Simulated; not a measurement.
# LuPdO2 in the infinite layer structure: trends of the computed U

Aim: see how the computed U of Pd in LuPdO2 in the infinite layer structure follows the conditions that the steps change.

Method: functionals named at each step; plane waves, U on orthogonalised atomic orbitals unless named otherwise, collinear spin, no spin–orbit coupling.

## 1. The starting structure

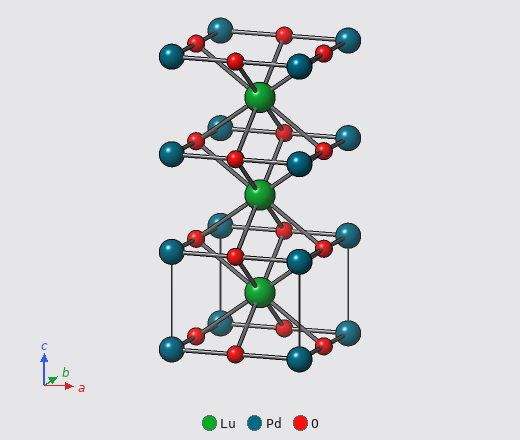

The starting structure, seen slightly off an axis (lutetium green, palladium blue, oxygen red). 1×1×3 cells are drawn. Some periodic images of atoms are drawn too.

This cell was built for the study (infinite layer prototype, lattice guessed from radii), not taken from an experiment; the compound need not form in this structure.

The parent cell was relaxed beforehand under LDA with U = 2 eV on Pd d, ortho-atomic projectors, from parallel moments.

## 2. Choosing the state

The response depends on the magnetic state, so a state is chosen first, with a typed U.

3 starts were run under PBEsol with U = 1.96 eV on Pd d, ortho-atomic projectors; the order “parallel +” is taken and shown, though another start lies 3.3 meV an atom lower. Energies are taken at zero occupation width. All starts end non-magnetic.

input.yaml

```yaml
crystal:
  lattice:
    - [4.014962564, 0.0, 0.0]
    - [0.0, 4.014962564, 0.0]
    - [0.0, 0.0, 2.92859462]
  atoms:
    - { symbol: Lu, position: [0.5, 0.5, 0.5] }
    - { symbol: Pd, position: [0.0, 0.0, 0.0], spin: 1.0 }
    - { symbol: O, position: [0.5, 0.0, 0.0] }
    - { symbol: O, position: [0.0, 0.5, 0.0] }
magnetization:
  spin_polarized: true
kpoints:
  mp_grid: { grid: [7, 7, 9] }
hamiltonian:
  xc: pbesol
  hubbard:
    sites: [{ species: Pd, l: d, u_eff: 1.96 }]
    projectors: ortho-atomic
scf:
  occupations: { method: fermi_dirac, width: 0.05 }
output:
  eigenvalues: true
```

Started as:

```
dft run input.yaml --threads 4 --pin off --max-ram 8192MiB --backend cpu --events-out ev --progress --plain --runs-dir out
```

Numbers of over 12 decimals in the logs are rounded to 6 here.

What it wrote:

```text
Engine: dft, aarch64-unknown-linux-gnu
Pseudopotentials: kind: paw
Pseudopotential: Lu, paw, valence charge 25, recommended cutoff 420 eV (normal), Lu.paw
Pseudopotential: Pd, paw, valence charge 18, recommended cutoff 420 eV (normal), Pd.paw
Pseudopotential: O, paw, valence charge 6, recommended cutoff 420 eV (normal), O.paw
Functional definition: PBEsol
  exchange = pbesol_x
  correlation = pbesol_c
Crystal: 4 atoms, lattice volume = 47.209 Å³
Basis set: ecut = 420 eV, 929 PW (Γ)
Bands: 34, of which v1, the nominal top of the filled ones, is band 28 counted from 1 (27 counted from 0)
Symmetry: 16 space group operations
Space group: P4/mmm (ITA 123), of the structure as read, at distance tolerance 3.6e-5 Å
Magnetic group: BNS 123.339 (UNI 999), of the structure as read, at distance tolerance 3.6e-5 Å
k-points: 50 of 441
Non-local potential: Lu, projectors of the file, l = 0: 3, l = 1: 2, l = 2: 2, l = 3: 3
Non-local potential: Pd, projectors of the file, l = 0: 2, l = 1: 2, l = 2: 2, l = 3: 1
Non-local potential: O, projectors of the file, l = 0: 2, l = 1: 2, l = 2: 1
PAW form: soft (Blöchl's): semilocal exchange-correlation on the pseudo side does not see the compensation charge
PAW frozen core: Lu, regenerated for the run's functional, and the local potential with it (the file was generated under x = pbe(κ = 0.804, μ = 0.219515), c = pbe(β = 0.066725))
PAW frozen core: Pd, regenerated for the run's functional, and the local potential with it (the file was generated under x = pbe(κ = 0.804, μ = 0.219515), c = pbe(β = 0.066725))
[...]
Spin contamination: 0.0000 ħ² per cell (⟨S²⟩ above its minimum at these occupations)
Per-site moments (μB) at R_I (Å): [(1.0064014264909993e-6, 1.024973), (-1.8877810982231964e-6, 0.828086028825), (-1.2079313441986107e-6, 0.828086028825), (-1.2079313440858943e-6, 0.828086028825)]
Free energy (F): -22640.813917 eV
Harris-Foulkes:  -22640.813917 eV  (|F-HF|=1.43e-9)
Internal energy: -22640.803022 eV  (E = F + TS)
E sigma→0 (E₀):  -22640.808470 eV
Entropy (-TS):   -0.010895 eV (-2.724 meV/atom)
Fermi energy:    18.673164 eV
--- Per-component energies (eV) ---
  E_band       = 3.418804
  E_kinetic    = 1286.444574
  E_local      = -8297.212312  (includes V_loc(G=0)·N_el)
  E_nonlocal   = 900.864280
  E_hartree    = 3415.002870
  E_xc         = -531.753446
  E_vxc        = -658.315931  (∫ρ·V_xc dr)
  E_hubbard    = 0.730354  (on-site DFT+U / exact-exchange correction)
  E_vhub       = -7.351145  (the Hubbard potential's part of the band-sum identity)
  E_paw        = -11245.234123  (= ΣΔE_a)
  E_vpaw       = -51.019917  (= ΣTr[D̂ρ^β])
  E_aug_tail   = 0.004978  (compensation charges beyond the density's cutoff)
  E_ewald      = -8171.215464
  E_core_change = 1.565268  (= ΣΔE_core)
  E_smearing   = -0.010895  (= −TS)
  E_closure    = 0.000000  (closes the sum)
  Σ components = -22640.813917   (vs F -22640.813917, Δ=0.00e0)
--- Band table (eV; the first three rows and the last of 100) ---
  k-point 0 ↑: bands = [... 24 lower, 15.1193, 15.1193, 15.1509, 16.6024, 17.1965, 19.3891, 21.8163, 22.1230, ... 2 higher]
  k-point 1 ↑: bands = [... 24 lower, 14.7167, 14.9800, 14.9800, 16.6237, 17.8369, 19.7331, 22.1040, 22.2849, ... 2 higher]
  k-point 2 ↑: bands = [... 24 lower, 14.6524, 14.6524, 15.0862, 16.6609, 19.6079, 20.4929, 22.0491, 23.2929, ... 2 higher]
  k-point 49 ↓: bands = [... 24 lower, 16.3970, 16.9280, 17.3975, 18.9325, 20.8142, 20.8813, 21.5258, 22.3030, ... 2 higher]
Occupation matrices written to <dir>
[key lines of the parts left out:]
SCF converged after 18 iterations
Magnetization: -0.0000 μB (27.5000 up, 27.5000 down)
```

Elapsed: 12 s, on 4 threads of Arm Neoverse V2, shared host; peak memory 0.71 GiB; 47 s of CPU time.

| start | atoms | final state | energy (meV an atom) |
| --- | --- | --- | --- |
| parallel + | 4 | non-magnetic | 0.0 |
| compensated q=(1/2,1/2,0) +− | 8 | non-magnetic | -3.3 |
| compensated q=(0,1/2,0) +− | 8 | non-magnetic | 0.0 |

No atom keeps a moment above 0.05 μB.

Spin density of the compensated q=(1/2,1/2,0) +− start:

## 3. PBE, q-mesh 2×2×2, isotropic strain to volume × 1.04

A change of volume alters both the overlap and the screening, so U need not stay put.

The cell differs from that of the last finished run.

input.yaml

```yaml
crystal:
  lattice:
    - [4.0677970777, 0.0, 0.0]
    - [0.0, 4.0677970777, 0.0]
    - [0.0, 0.0, 2.9671331792]
  atoms:
    - { symbol: Lu, position: [0.5, 0.5, 0.5] }
    - { symbol: Pd, position: [0.0, 0.0, 0.0] }
    - { symbol: O, position: [0.5, 0.0, 0.0] }
    - { symbol: O, position: [0.0, 0.5, 0.0] }
kpoints:
  mp_grid: { grid: [6, 6, 6] }
hamiltonian:
  xc: pbe
  hubbard:
    sites: [{ species: Pd, l: d, u_eff: linear-response }]
    projectors: ortho-atomic
    lr: { qmesh: [2, 2, 2] }
scf:
  occupations: { method: fermi_dirac, width: 0.05 }
output:
  eigenvalues: true
magnetization:
  spin_polarized: false
```

What it wrote:

```text
[...]
davidson cushion auto → off  (block headroom 5 ≥ Hubbard manifold empty extent 0; pin scf.eigensolver.cushion to override)
LR-U cycle 1: input U_eff = [0.000] eV
Crystal: 4 atoms, lattice volume = 49.097 Å³
Basis set: ecut = 420 eV, 953 PW (Γ)
Bands: 33, of which v1, the nominal top of the filled ones, is band 28 counted from 1 (27 counted from 0)
Symmetry: 16 space group operations
[...]
k-points: 40 of 216
[...]
SCF iter   1: F=—  HF=-22853.086842 eV  |F-HF|=—  |Δ(HF+E_count)|=         —  Δρ=3.77e-1  dr2=1.52e2  ethr=1.00e-1  ⟨swp⟩=4.1  Hψ=3484  notcnv=0
[...]
SCF iter  17: F=-22841.655160 eV  HF=-22841.655160 eV  |F-HF|=1.09e-11  |Δ(HF+E_count)|=  1.46e-11  Δρ=7.23e-8  dr2=2.08e-12  ethr=1.00e-12  ⟨swp⟩=2.0  Hψ=2435  notcnv=0
SCF 1 converged in 17 iterations: F = -22841.655160 eV  dr2 = 2.08e-12
[...]
LR-U reference ψ shed before the perturbed-orbit SCFs — 0.02 GiB of wavefunction and exchange-operator storage released
NSCF: frozen V_eff on 40 k-points
[...]
DFPT response loops at q = (0, -0.5, 0) (fractional): preconditioner auto → Kerker (q_TF=auto, 2.780 Å⁻¹) (partly filled bands, converged f_vac=0.000); β = 1.00, the filter's whole step (`scf.mixing.beta` (0.50) is not read by the response loops under this deck's `scf.mixing.preconditioner`; to damp them name `kerker` or `kerker_dos`, under which they read `scf.mixing.beta`, and type it under 1.00, their step now; both keys bind the ground state too); Broyden in place of MSR1
[...]
LR-U cycle 1: largest |computed − input| of the U and V asked for = 5.7859 eV
LR-U result after 1 cycle(s), on the 2×2×2 q mesh at shift [0, 0, 0]:
  orbit [1]: n₀ = 8.9632, χ₀ = -0.4035 eV⁻¹, χ = -0.1201 eV⁻¹, U = 5.786 eV (written back: yes)
  q = [0.0000, 0.0000, 0.0000], weight 0.1250: sites [1] shifted on 40 pairs of k-points with 33 bands, 7 passes, the loops' stops and last bands leave some 3.1e-5 eV⁻¹ in χ
[...]
SCF 2 converged in 13 iterations: F = -22839.608269 eV  dr2 = 5.74e-9
SCF converged after 13 iterations
Free energy (F): -22839.608269 eV
[...]
Internal energy: -22839.604351 eV  (E = F + TS)
E sigma→0 (E₀):  -22839.606310 eV
Entropy (-TS):   -0.003918 eV (-0.979 meV/atom)
Fermi energy:    17.824009 eV
[...]
--- Band table (eV; the first three rows and the last of 40) ---
  k-point 0: bands = [... 24 lower, 13.7449, 14.0129, 14.4905, 15.8378, 16.3969, 18.4474, 20.9282, 21.1498, ... 1 higher]
  k-point 1: bands = [... 24 lower, 13.6640, 13.6755, 13.6755, 15.8706, 17.7323, 19.1998, 21.1387, 21.8139, ... 1 higher]
  k-point 2: bands = [... 24 lower, 13.5751, 13.5751, 14.2561, 15.9190, 20.4851, 21.1038, 21.2390, 23.1022, ... 1 higher]
  k-point 39: bands = [... 24 lower, 15.1910, 15.5637, 16.5195, 17.4092, 19.7590, 19.7590, 20.7638, 21.2733, ... 1 higher]
Occupation matrices written to <dir>
```

The job ended after 29 s (4 threads; peak memory 0.46 GiB).

The response of each shell:

```csv
site,electrons,χ₀ (1/eV),χ (1/eV),U (eV)
Pd2,8.963,-0.4035,-0.1201,5.79
```

For Pd2 the on-site elements alone give 1/χ₀ − 1/χ = 5.85 eV, the inverses of the full matrices 5.60 eV, and the program reports 5.79 eV, after an interpolation towards a dense mesh that it makes on unshifted meshes and on single cells of several shells. The state, moments and gap printed next belong to the closing SCF at this U.

Numbers from this step:

```
magnetization : 0 μB
final state   : non-magnetic
```

U on Pd is 5.79 eV.

Spin is switched off in this run, so a non-magnetic state is imposed, not found.

## 4. PBE, q-mesh 2×2×2, isotropic strain to volume × 1.08

A change of volume alters both the overlap and the screening, so U need not stay put.

The cell differs from that of the last finished run.

input.yaml: that of step 3 with these lines changed.

```diff
@@ -2,5 +2,5 @@
   lattice:
-    - [4.0677970777, 0.0, 0.0]
-    - [0.0, 4.0677970777, 0.0]
-    - [0.0, 0.0, 2.9671331792]
+    - [4.1192936467, 0.0, 0.0]
+    - [0.0, 4.1192936467, 0.0]
+    - [0.0, 0.0, 3.0046958147]
   atoms:
```

What it wrote:

```text
[...]
LR-U cycle 1: input U_eff = [0.000] eV
Crystal: 4 atoms, lattice volume = 50.985 Å³
Basis set: ecut = 420 eV, 987 PW (Γ)
Bands: 33, of which v1, the nominal top of the filled ones, is band 28 counted from 1 (27 counted from 0)
Symmetry: 16 space group operations
[...]
k-points: 40 of 216
[...]
SCF iter   1: F=—  HF=-22853.183708 eV  |F-HF|=—  |Δ(HF+E_count)|=         —  Δρ=3.81e-1  dr2=1.64e2  ethr=1.00e-1  ⟨swp⟩=4.1  Hψ=3499  notcnv=0
[...]
SCF iter  17: F=-22841.692122 eV  HF=-22841.692122 eV  |F-HF|=3.64e-12  |Δ(HF+E_count)|=  3.64e-12  Δρ=9.74e-8  dr2=5.15e-12  ethr=1.00e-12  ⟨swp⟩=2.0  Hψ=2436  notcnv=0
SCF 1 converged in 17 iterations: F = -22841.692122 eV  dr2 = 5.15e-12
[...]
LR-U cycle 1: largest |computed − input| of the U and V asked for = 5.7197 eV
LR-U result after 1 cycle(s), on the 2×2×2 q mesh at shift [0, 0, 0]:
[...]
SCF 2 converged in 11 iterations: F = -22839.692073 eV  dr2 = 4.12e-8
SCF converged after 11 iterations
Free energy (F): -22839.692073 eV
[...]
Internal energy: -22839.687665 eV  (E = F + TS)
E sigma→0 (E₀):  -22839.689869 eV
Entropy (-TS):   -0.004408 eV (-1.102 meV/atom)
Fermi energy:    17.003076 eV
[...]
--- Band table (eV; the first three rows and the last of 40) ---
  k-point 0: bands = [... 24 lower, 13.0524, 13.3237, 13.7901, 15.0429, 15.6052, 17.4676, 20.0107, 20.2404, ... 1 higher]
  k-point 1: bands = [... 24 lower, 12.9935, 12.9935, 13.0009, 15.0699, 16.8768, 18.2224, 20.2385, 20.8559, ... 1 higher]
  k-point 2: bands = [... 24 lower, 12.9088, 12.9088, 13.5146, 15.1126, 19.5614, 20.1946, 20.2240, 22.0875, ... 1 higher]
  k-point 39: bands = [... 24 lower, 14.4341, 14.7547, 15.6763, 16.7192, 18.8847, 18.8847, 19.7544, 20.3339, ... 1 higher]
Occupation matrices written to <dir>
```

The job ended after 32 s (4 threads; peak memory 0.43 GiB).

Bare and screened response, and U:

| site | electrons | χ₀ (1/eV) | χ (1/eV) | U (eV) |
| --- | --- | --- | --- | --- |
| Pd2 | 8.973 | -0.4231 | -0.1227 | 5.72 |

For Pd2 the on-site elements alone give 1/χ₀ − 1/χ = 5.78 eV, the inverses of the full matrices 5.54 eV, and the program reports 5.72 eV, after an interpolation towards a dense mesh that it makes on unshifted meshes and on single cells of several shells. The state, moments and gap printed next belong to the closing SCF at this U.

This step gave:

- magnetization: 0 μB
- final state: non-magnetic

U on Pd is 5.72 eV here against 5.79 eV (-1 %) in the run that differs in the volume alone (PBE, q-mesh 2×2×2, isotropic strain to volume × 1.04), at 1.1 times its CPU time.

Spin is switched off in this run, so a non-magnetic state is imposed, not found.

## 5. PBE, q-mesh 2×2×2, from U = 3 eV

The response is now measured on a state that already has a U. Where the value that comes out equals the one put in, U is self-consistent.

input.yaml, the sections that differ from step 4:

```yaml
crystal:
  lattice:
    - [4.014962564, 0.0, 0.0]
    - [0.0, 4.014962564, 0.0]
    - [0.0, 0.0, 2.92859462]
  atoms:
    - { symbol: Lu, position: [0.5, 0.5, 0.5] }
    - { symbol: Pd, position: [0.0, 0.0, 0.0] }
    - { symbol: O, position: [0.5, 0.0, 0.0] }
    - { symbol: O, position: [0.0, 0.5, 0.0] }
hamiltonian:
  xc: pbe
  hubbard:
    sites: [{ species: Pd, l: d, u_eff: linear-response, starting_u: 3.0 }]
    projectors: ortho-atomic
    lr: { qmesh: [2, 2, 2] }
# kpoints, scf, output, magnetization: as in step 4
```

What it wrote:

```text
[...]
LR-U cycle 1: input U_eff = [3.000] eV
Crystal: 4 atoms, lattice volume = 47.209 Å³
Basis set: ecut = 420 eV, 929 PW (Γ)
Bands: 33, of which v1, the nominal top of the filled ones, is band 28 counted from 1 (27 counted from 0)
Symmetry: 16 space group operations
[...]
k-points: 40 of 216
[...]
k-point 0: bands = [... 24 lower, 14.4982, 14.7600, 15.2469, 16.6773, 17.2306, 19.5124, 21.9095, 22.1143, ... 1 higher]
  k-point 1: bands = [... 24 lower, 14.3840, 14.4102, 14.4102, 16.7182, 18.6364, 20.2668, 22.0937, 22.8385, ... 1 higher]
  k-point 2: bands = [... 24 lower, 14.2933, 14.2933, 14.9607, 16.7737, 21.4723, 22.0381, 22.3721, 24.1873, ... 1 higher]
  k-point 39: bands = [... 24 lower, 15.9607, 16.3817, 17.3573, 18.1527, 20.6934, 20.6934, 21.8464, 22.2767, ... 1 higher]
Occupation matrices written to <dir>
[key lines of the parts left out:]
SCF converged after 13 iterations
Free energy (F): -22839.336129 eV
Fermi energy:    18.719438 eV
```

Elapsed: 28 s, on 4 threads; peak memory 0.45 GiB; 1.8 min of CPU time.

Site by site:

```csv
site,electrons,χ₀ (1/eV),χ (1/eV),U (eV)
Pd2,9.031,-0.3460,-0.1098,6.16
```

For Pd2 the on-site elements alone give 1/χ₀ − 1/χ = 6.22 eV, the inverses of the full matrices 5.98 eV, and the program reports 6.16 eV, after an interpolation towards a dense mesh that it makes on unshifted meshes and on single cells of several shells. The state, moments and gap printed next belong to the closing SCF at this U.

Read from the output:

| Property | Result |
| --- | --- |
| magnetization | 0 μB |
| final state | non-magnetic |

U on Pd is 6.16 eV. No earlier run differs from this one in a single respect, so no shift is read off.

Spin is switched off in this run, so a non-magnetic state is imposed, not found.

## 6. PBE, q-mesh 2×2×2, 0.25 electrons a magnetic atom

Added charge changes the screening, and the filling of the shell where it goes there.

input.yaml, the sections that differ from step 5:

```yaml
total_charge: -0.25
hamiltonian:
  xc: pbe
  hubbard:
    sites: [{ species: Pd, l: d, u_eff: linear-response }]
    projectors: ortho-atomic
    lr: { qmesh: [2, 2, 2] }
scf:
  occupations: { method: fermi_dirac, width: 0.1 }
# crystal, kpoints, output, magnetization: as in step 5
```

What it wrote:

```text
[...]
LR-U cycle 1: input U_eff = [0.000] eV
Crystal: 4 atoms, lattice volume = 47.209 Å³
Basis set: ecut = 420 eV, 929 PW (Γ)
Bands: 34, of which v1, the nominal top of the filled ones, is band 28 counted from 1 (27 counted from 0)
Symmetry: 16 space group operations
[...]
k-points: 40 of 216
[...]
k-point 0: bands = [... 24 lower, 14.4848, 14.7185, 15.2065, 16.6515, 17.2768, 19.4667, 21.8477, 22.0940, ... 2 higher]
  k-point 1: bands = [... 24 lower, 14.3390, 14.4031, 14.4031, 16.6934, 18.6834, 20.2177, 22.0653, 22.7883, ... 2 higher]
  k-point 2: bands = [... 24 lower, 14.2806, 14.2806, 15.0861, 16.7504, 21.4202, 21.9911, 22.4035, 24.2124, ... 2 higher]
  k-point 39: bands = [... 24 lower, 16.0053, 16.4907, 17.4681, 18.0470, 20.7075, 20.7075, 21.8481, 22.2030, ... 2 higher]
Occupation matrices written to <dir>
[key lines of the parts left out:]
SCF converged after 13 iterations
Free energy (F): -22834.694697 eV
Fermi energy:    19.045316 eV
```

Elapsed: 28 s, on 4 threads; peak memory 0.43 GiB; 1.8 min of CPU time.

The response of each shell:

```
site  electrons  χ₀ (1/eV)  χ (1/eV)  U (eV)
 Pd2      9.001    -0.4296   -0.1208    5.92
```

For Pd2 the on-site elements alone give 1/χ₀ − 1/χ = 5.95 eV, the inverses of the full matrices 5.86 eV, and the program reports 5.92 eV, after an interpolation towards a dense mesh that it makes on unshifted meshes and on single cells of several shells. The state, moments and gap printed next belong to the closing SCF at this U.

This step gave:

* magnetization: 0 μB
* final state: non-magnetic

U on Pd is 5.92 eV. No earlier run differs from this one in a single respect, so no shift is read off.

Spin is switched off in this run, so a non-magnetic state is imposed, not found.

## 7. PBE, q-mesh 2×2×2, from U = 1.5 eV

The response is now measured on a state that already has a U. Where the value that comes out equals the one put in, U is self-consistent.

input.yaml, the sections that differ from step 6:

```yaml
hamiltonian:
  xc: pbe
  hubbard:
    sites: [{ species: Pd, l: d, u_eff: linear-response, starting_u: 1.5 }]
    projectors: ortho-atomic
    lr: { qmesh: [2, 2, 2] }
scf:
  occupations: { method: fermi_dirac, width: 0.05 }
# crystal, kpoints, output, magnetization: as in step 6
# total_charge: removed
```

What it wrote:

```text
[...]
LR-U cycle 1: input U_eff = [1.500] eV
Crystal: 4 atoms, lattice volume = 47.209 Å³
Basis set: ecut = 420 eV, 929 PW (Γ)
Bands: 33, of which v1, the nominal top of the filled ones, is band 28 counted from 1 (27 counted from 0)
Symmetry: 16 space group operations
[...]
k-points: 40 of 216
[...]
k-point 0: bands = [... 24 lower, 14.4997, 14.7617, 15.2488, 16.6867, 17.2349, 19.5170, 21.9131, 22.1203, ... 1 higher]
  k-point 1: bands = [... 24 lower, 14.3862, 14.4133, 14.4133, 16.7274, 18.6404, 20.2693, 22.0991, 22.8421, ... 1 higher]
  k-point 2: bands = [... 24 lower, 14.2950, 14.2950, 15.0076, 16.7829, 21.4729, 22.0419, 22.3749, 24.1909, ... 1 higher]
  k-point 39: bands = [... 24 lower, 15.9841, 16.4097, 17.3931, 18.1517, 20.6966, 20.6966, 21.8508, 22.2791, ... 1 higher]
Occupation matrices written to <dir>
[key lines of the parts left out:]
SCF converged after 13 iterations
Free energy (F): -22839.386136 eV
Fermi energy:    18.723933 eV
```

Wall time 28 s (4 threads); peak memory 0.45 GiB.

Site by site:

| site | electrons | χ₀ (1/eV) | χ (1/eV) | U (eV) |
| --- | --- | --- | --- | --- |
| Pd2 | 8.994 | -0.3662 | -0.1137 | 6.01 |

For Pd2 the on-site elements alone give 1/χ₀ − 1/χ = 6.07 eV, the inverses of the full matrices 5.84 eV, and the program reports 6.01 eV, after an interpolation towards a dense mesh that it makes on unshifted meshes and on single cells of several shells. The state, moments and gap printed next belong to the closing SCF at this U.

Numbers from this step:

```
magnetization : 0 μB
final state   : non-magnetic
```

U on Pd is 6.01 eV here against 6.16 eV (-2 %) in the run that differs in the starting U alone (PBE, q-mesh 2×2×2, from U = 3 eV), at 1.00 times its CPU time.

Spin is switched off in this run, so a non-magnetic state is imposed, not found.

(Part 1 of 3 ends here.)

[Logs and program files are shortened in this print: banners, set-up blocks, solver, clock and traceback lines can be left out without a mark of their own.]

[Logs are printed without paths, hosts, clocks, repeated set-up lines and the standing remarks that a program may print on its own settings, such as how far it seeks lower states.]

[Hosts, paths, dates, database ids (printed as entryN), source tags and the programs' standing remarks are cut or masked in the printed files.]

[Where a cell is said to come from a database of computed structures, the database is the Materials Project.]
